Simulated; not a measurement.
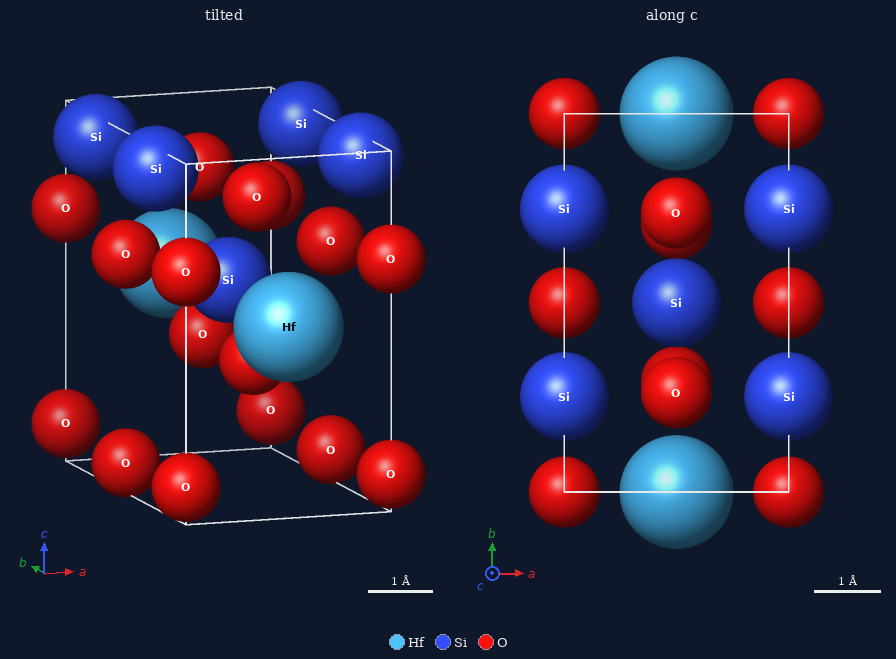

The crystal in a spheres-only representation, seen slightly off an axis and along the c axis. The wireframe shows the conventional unit cell.

HfSi₃O₈, space group Pmm2 (No. 25), a = 3.44 Å, b = 5.81 Å, c = 5.82 Å, α = 90.00°, β = 90.00°, γ = 90.00°.

Method used: unnamed code, difference of finished runs, DFT, HSE06, plane waves, PAW. It ran with 420 eV cutoff.

### What is the electronic character?

An insulator at this level, with a gap of 5.68 eV.

The structure comes from a structure type filled with these elements by a generator (whether the compound takes this form wasn't checked). Earlier steps of the study may have refined or changed the cell and positions. An electronic-structure calculation with the program was run on it.
